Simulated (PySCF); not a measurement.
**C₅H₄F₂: NMR shielding calculation**

System: C₅H₄F₂.
Method: GIAO PBE0/LANL2DZ NMR shielding, non-relativistic, gas phase (PySCF 2.14.0).

Some settings of this run were made unusual or wrong on purpose. The geometry comes from this level: GFN2-xTB. Figures and captions count atoms from 1; the log counts them from 0 in places.

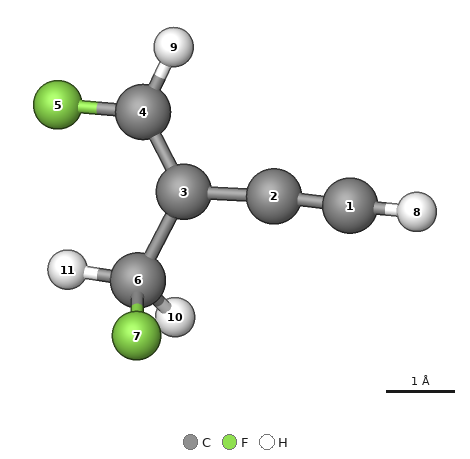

*The input geometry (ball-and-stick view, seen at a tilt; atoms are numbered from 1 in the order of the input).*

**Input file**
```
{"job": {"kind": "nmr", "xc": "PBE0", "basis": "LANL2DZ", "pop": false, "scf": {"aux": "cc-pvdz-ri", "max_cycle": 68}}, "charge": 0, "multiplicity": 1}
C      2.341288    -0.774248    -0.018415
C      1.255639    -0.265301    -0.071816
C     -0.060527     0.249478    -0.126398
C     -0.267957     1.563091    -0.194153
F     -1.498709     2.088951    -0.253134
C     -1.184966    -0.754054    -0.103215
F     -1.119617    -1.532200     1.026842
H      3.301262    -1.194289     0.029189
H      0.508259     2.313096    -0.222781
H     -1.111267    -1.438230    -0.957590
H     -2.157981    -0.253623    -0.094574
```

The first line tells a small driver script what to run in PySCF; the rest is the geometry in Å.

Run on 1 CPU thread, shared host.

Command:
```bash
OMP_NUM_THREADS=1 python <driver script> task.json out
```

**The program's output**
```
final grid: 100736 points
cycle   1  E = -391.9945362674  dE =  1.161e+00  |g| = 6.220e-01  |ddm| = 3.856e+00
cycle   2  E = -391.8824356741  dE =  1.121e-01  |g| = 9.968e-01  |ddm| = 1.720e+00
cycle   3  E = -392.0795172875  dE = -1.971e-01  |g| = 9.310e-02  |ddm| = 1.047e+00
cycle   4  E = -392.0806602217  dE = -1.143e-03  |g| = 6.972e-02  |ddm| = 1.458e-01
cycle   5  E = -392.0818875000  dE = -1.227e-03  |g| = 1.189e-02  |ddm| = 6.458e-02
cycle   6  E = -392.0819249965  dE = -3.750e-05  |g| = 2.720e-03  |ddm| = 1.684e-02
cycle   7  E = -392.0819266101  dE = -1.614e-06  |g| = 1.170e-03  |ddm| = 4.128e-03
cycle   8  E = -392.0819269743  dE = -3.642e-07  |g| = 2.497e-04  |ddm| = 1.649e-03
cycle   9  E = -392.0819269932  dE = -1.890e-08  |g| = 3.127e-05  |ddm| = 3.480e-04
cycle  10  E = -392.0819269934  dE = -2.410e-10  |g| = 1.204e-05  |ddm| = 4.899e-05
converged SCF energy = -392.0819269934

GIAO shielding tensors (ppm)
atom      isotropic    diamagn.    paramagn.     s11        s22        s33       span
  0 C      115.384     273.857    -158.473     60.143     70.469    215.539    155.396
  1 C      129.595     266.180    -136.585     42.852     47.530    298.402    255.550
  2 C       90.051     245.707    -155.656     -6.783    108.884    168.054    174.837
  3 C       35.165     257.105    -221.939    -52.062     64.617     92.941    145.003
  4 F      283.424     468.199    -184.775    179.589    232.453    438.230    258.641
  5 C      119.437     244.536    -125.099     87.834     99.073    171.405     83.570
  6 F      421.697     469.090     -47.394    384.186    411.389    469.514     85.328
  7 H       29.837      30.479      -0.642     25.602     26.325     37.584     11.982
  8 H       25.481      29.223      -3.742     22.876     25.182     28.385      5.509
  9 H       28.267      28.557      -0.290     24.849     27.611     32.341      7.492
 10 H       27.534      29.055      -1.521     22.754     28.383     31.464      8.710
```

**What the run reported**

| quantity | value |
| --- | --- |
| outcome | converged |
| total energy | −392.081927 hartree |
| HOMO | −7.41 eV |
| LUMO | −1.09 eV |
| dipole moment | 2.24 D |
| isotropic shielding, C | 35.2 to 129.6 ppm |
| isotropic shielding, F | 283.4 to 421.7 ppm |
| isotropic shielding, H | 25.5 to 29.8 ppm |
| wall time | 7.7 s |
| peak memory | 0.42 GiB |

**What went wrong**

Some settings of this run were drawn to be unusual or wrong. It converged; results that depend on the unusual settings are not reference values.

Hardware: one thread of Arm Neoverse N1. The machine was shared with other jobs.
